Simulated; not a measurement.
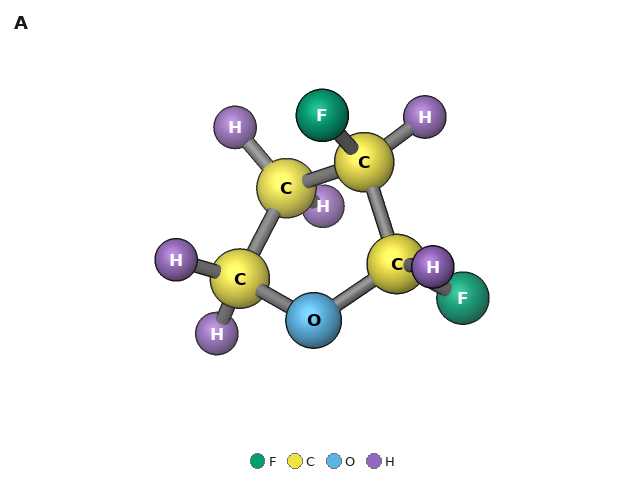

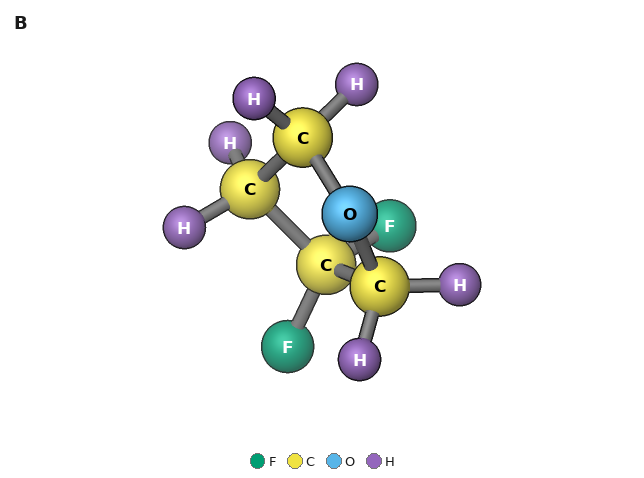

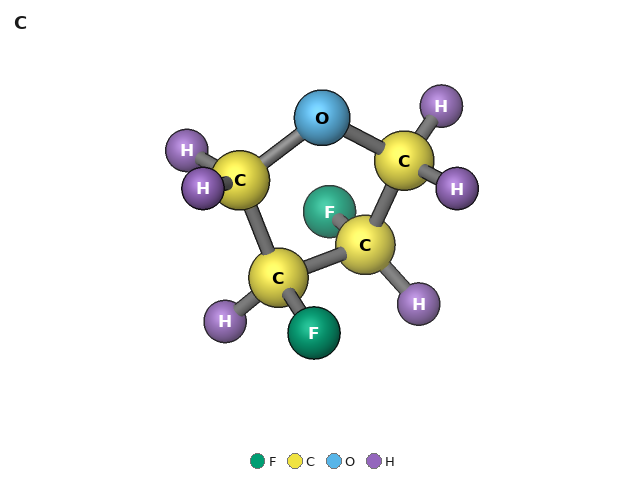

3 stationary structures of one formula. Geometries: PBE-D4/def2-SVP. Electronic energies: PBE-D4/def2-SVP, without zero-point energy. No frequency run is at hand to confirm each as a minimum.

**Are they conformers, stereoisomers or constitutional isomers?**

They are constitutional isomers of C4H6F2O: A `F[C@@H]1CCO[C@H]1F`, B `FC1(F)CCOC1`, C `F[C@H]1COC[C@@H]1F`.

**Rank them by energy, lowest first.**

A is lowest; B lies 0.032 eV above it, C lies 0.466 eV above it.

Timing: 3 timed runs behind this (inputs of 13 atoms) took 5.5 to 19 s of wall time each, on 4 threads of AMD EPYC 9R45 or Intel Xeon Platinum 8259CL. The hosts were shared, so the times are rough. The program was a development build.
